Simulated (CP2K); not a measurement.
# BNH4 (BH2(NH2)): PM6

Aim: the vertical ionisation energy of BNH4 (BH2(NH2)) at PM6, from 2 runs. 

Program for the calculation: CP2K 2026.2.

5 further runs of the same task are left out: 5 set aside as unsound or not needed.

## 1. The molecule

BNH4: 6 atoms, total charge 0, spin state singlet. As SMILES, `[H]B([H])N`. The coordinates come from a GFN2-xTB relaxation.

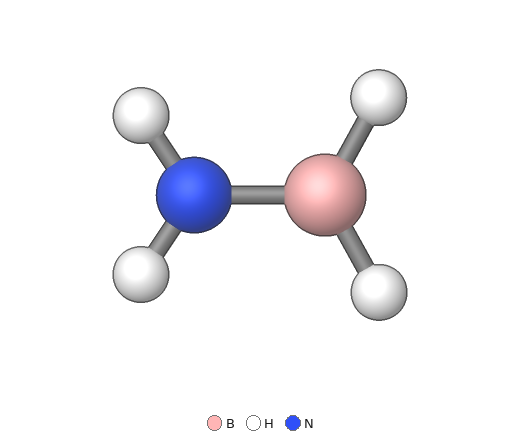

The structure, seen from a chosen angle (boron pink, hydrogen white, nitrogen blue).

## 2. Energy and forces at PM6

The input, mol.inp:

```
&global
  project_name mol
  run_type ENERGY_FORCE
  print_level MEDIUM
&end

&force_eval
  method QUICKSTEP
  &dft
    # Quickstep
    &qs
      method PM6
      eps_default 1.0E-10
      &se
        &coulomb
          cutoff [angstrom] 50
          rc_range [angstrom] 0
        &end
        &exchange
          cutoff [angstrom] 50
          rc_range [angstrom] 0
        &end
      &end
    &end
    &poisson
      periodic NONE
      poisson_solver ANALYTIC
    &end
    # SCF settings
    &scf
      scf_guess ATOMIC
      eps_scf 1.0E-07
      max_scf 30
      &ot
        minimizer DIIS
        preconditioner FULL_SINGLE_INVERSE
      &end
      &outer_scf
        eps_scf 1.0E-07
        max_scf 10
      &end
    &end
    # extra output
    &print
      &moments
        periodic F
        reference COM
        max_moment 1
      &end
      &mo_cubes
        nlumo 5
        nhomo -1
        write_cube F
      &end
      &hirshfeld OFF
      &end
    &end
  &end
  # structure
  &subsys
    &cell
      abc 18.5 18.9 17.2
      periodic NONE
    &end
    &coord
      B      0.341950     0.595150     0.003650
      H      1.330110     0.674300     0.627440
      H     -0.078600     1.496820    -0.614110
      N     -0.345390    -0.598720    -0.003870
      H     -1.199300    -0.750580    -0.515060
      H     -0.048780    -1.416960     0.501960
    &end
    &topology
      &center_coordinates
      &end
    &end
  &end
  # extra output
  &print
    &forces ON
    &end
  &end
&end
```

The run is started by

```sh
$ OMP_NUM_THREADS=1 cp2k.psmp -i mol.inp > mol.out 2>&1
```

Log:

```text
CP2K| version string:                                       CP2K version 2026.2
[...]
 GLOBAL| Method name                                                        CP2K
[...]
 GLOBAL| Run type                                                   ENERGY_FORCE
[...]
                             - Atoms:                                          6
[...]
                             - Spherical basis functions:                     12
[...]
 Number of electrons:                                                         12
[...]
     1 OT DIIS     0.80E-01    0.0     0.40370021        -8.1742015447 -8.17E+00
[...]
    15 OT DIIS     0.80E-01    0.0     0.00000005       -10.6515700420 -1.88E-13
  *** SCF run converged in    15 steps ***
  Core-core repulsion energy [eV]:                            405.25057950112790
  Core Hamiltonian energy [eV]:                              -447.82709724532486
  Two-electron integral energy [eV]:                         -494.53488668710548
  Electronic energy [eV]:                                    -695.09454058887763
  Total energy [eV]:                                         -289.84396108774973
  Atomic reference energy [eV]:                               289.29803789016131
  Heat of formation [kcal/mol]:                               -12.58928900797692
[...]
 SE_DIPOLE| Moment [Debye]          1.09434617       1.90137815       0.01142526
 SE_DIPOLE| Derivative [a.u.]       0.00000000       0.00000000       0.00000000
 *** WARNING in qs_scf_post_se.F:140 :: Printing of MO cube files not ***
 *** implemented for Semi-Empirical method.                           ***
 ENERGY| Total FORCE_EVAL ( QS ) energy [hartree]            -10.651570041996070
 FORCES| Atomic forces [hartree/bohr]
 FORCES|   Atom     x               y               z               |f|
 FORCES|      1  6.24153430E-04  7.89708065E-04 -1.10895830E-05   1.00664259E-03
 FORCES|      2  9.36910743E-03  2.42429329E-03  5.39877803E-03   1.10817046E-02
 FORCES|      3 -2.70533625E-03  9.32070170E-03 -5.30017085E-03   1.10583062E-02
 FORCES|      4 -1.10220778E-02 -1.90275849E-02 -1.46768174E-04   2.19899233E-02
 FORCES|      5  3.93077450E-03  2.12959272E-03  1.89478299E-03   4.85554899E-03
 FORCES|      6 -1.96621343E-04  4.36328911E-03 -1.83553242E-03   4.73773480E-03
 FORCES| Sum     4.16333634E-17  1.11022302E-16 -1.38777878E-17
 FORCES| Total atomic force                                       1.19381245E-16
[...]
```

It took 0.81 s on 1 thread of Arm Neoverse N1, shared host; peak memory 0.14 GiB.

## 3. The doublet cation

The input, job.inp:

```
&GLOBAL
  PROJECT job
  RUN_TYPE ENERGY_FORCE
  PRINT_LEVEL MEDIUM
&END GLOBAL

&FORCE_EVAL
  METHOD Quickstep
  &DFT
    CHARGE 1
    MULTIPLICITY 2
    UKS T
    &QS
      METHOD PM6
      EPS_DEFAULT 1.0E-10
      &SE
        &COULOMB
          CUTOFF [angstrom] 50
          RC_RANGE [angstrom] 0
        &END COULOMB
        &EXCHANGE
          CUTOFF [angstrom] 50
          RC_RANGE [angstrom] 0
        &END EXCHANGE
      &END SE
    &END QS
    ! cluster boundary conditions
    &POISSON
      PERIODIC NONE
      POISSON_SOLVER ANALYTIC
    &END POISSON
    ! self-consistent field
    &SCF
      SCF_GUESS ATOMIC
      EPS_SCF 1.0E-07
      MAX_SCF 150
      ADDED_MOS 4
      &DIAGONALIZATION
        ALGORITHM STANDARD
      &END DIAGONALIZATION
      &MIXING
        METHOD DIRECT_P_MIXING
        ALPHA 0.4
      &END MIXING
    &END SCF
    &PRINT
      &MOMENTS
        PERIODIC F
        REFERENCE COM
        MAX_MOMENT 1
      &END MOMENTS
      &MO ON
        ENERGIES T
        OCCUPATION_NUMBERS T
        NDIGITS 6
        &EACH
          QS_SCF 0
        &END EACH
        ADD_LAST NUMERIC
      &END MO
      &HIRSHFELD OFF
      &END HIRSHFELD
    &END PRINT
  &END DFT
  ! structure
  &SUBSYS
    &CELL
      ABC 18.5 18.9 17.2
      PERIODIC NONE
    &END CELL
    &COORD
      B      0.341950     0.595150     0.003650
      H      1.330110     0.674300     0.627440
      H     -0.078600     1.496820    -0.614110
      N     -0.345390    -0.598720    -0.003870
      H     -1.199300    -0.750580    -0.515060
      H     -0.048780    -1.416960     0.501960
    &END COORD
    &TOPOLOGY
      &CENTER_COORDINATES
      &END CENTER_COORDINATES
    &END TOPOLOGY
  &END SUBSYS
  &PRINT
    &FORCES ON
    &END FORCES
  &END PRINT
&END FORCE_EVAL
```

The run is started by

```sh
$ OMP_NUM_THREADS=1 cp2k.psmp -i job.inp -o job.out
```

Log:

```text
CP2K| version string:                                       CP2K version 2026.2
[...]
 GLOBAL| Method name                                                        CP2K
[...]
 GLOBAL| Run type                                                   ENERGY_FORCE
[...]
                             - Atoms:                                          6
[...]
                             - Spherical basis functions:                     12
[...]
 Number of electrons:                                                          6
[...]
     1 P_Mix/Diag. 0.40E+00    0.0     0.34428320        -6.8268397291 -6.83E+00
[...]
    27 DIIS/Diag.  0.15E-06    0.0     0.00000009       -10.2554931584 -1.65E-13
  *** SCF run converged in    27 steps ***
  Core-core repulsion energy [eV]:                            405.25057950112790
  Core Hamiltonian energy [eV]:                              -432.41819220062052
  Two-electron integral energy [eV]:                         -503.79709654276547
  Electronic energy [eV]:                                    -684.31674047200329
  Total energy [eV]:                                         -279.06616097087539
  Atomic reference energy [eV]:                               289.29803789016131
  Heat of formation [kcal/mol]:                               235.95270580178649
[...]
 SE_DIPOLE| Moment [Debye]         -0.79942675      -1.37841746      -0.01152350
 SE_DIPOLE| Derivative [a.u.]       0.00000000       0.00000000       0.00000000
 ENERGY| Total FORCE_EVAL ( QS ) energy [hartree]            -10.255493158376829
 FORCES| Atomic forces [hartree/bohr]
 FORCES|   Atom     x               y               z               |f|
 FORCES|      1 -5.11365267E-02 -8.82451881E-02 -7.48122689E-04   1.01993712E-01
 FORCES|      2  3.69427623E-02  2.91846544E-02  1.31590734E-02   4.88842812E-02
 FORCES|      3  6.96279907E-03  4.65791048E-02 -1.25528382E-02   4.87408178E-02
 FORCES|      4  1.63943230E-02  2.84315573E-02  2.06569360E-04   3.28202673E-02
 FORCES|      5 -8.56395804E-03 -5.58009322E-03 -3.99627193E-03   1.09749263E-02
 FORCES|      6 -5.99399594E-04 -1.03700352E-02  3.93159006E-03   1.11064986E-02
 FORCES| Sum     9.71445147E-17  1.11022302E-16  2.08166817E-17
 FORCES| Total atomic force                                       1.48984370E-16
[...]
```

Run time: 0.46 s. Hardware: 1 thread of Arm Neoverse N1, shared host; peak memory 0.14 GiB.

## 4. Summary of results

Level: PM6.

| quantity | value |
| --- | --- |
| singlet BNH4: total energy | -10.65157 Eh |
| singlet BNH4: dipole moment | 2.19 D |
| singlet BNH4: heat of formation at this unrelaxed shape | -12.6 kcal/mol |
| singlet BNH4: largest force on an atom | 1.131 eV/Å |
| doublet cation: total energy | -10.25549 Eh |
| doublet cation: HOMO energy (highest over α and β) | -17.60 eV |
| doublet cation: LUMO energy (lowest over α and β) | -10.60 eV |
| doublet cation: heat of formation at this unrelaxed shape | 236.0 kcal/mol |
| doublet cation: largest force on an atom | 5.245 eV/Å |
| vertical ionisation energy (to the doublet cation) | 10.778 eV |

Removing an electron at fixed nuclei costs 10.78 eV (1040 kJ/mol). The largest force (singlet BNH4) is 1.13 eV/Å: the shape isn't a stationary point for this species at this level.
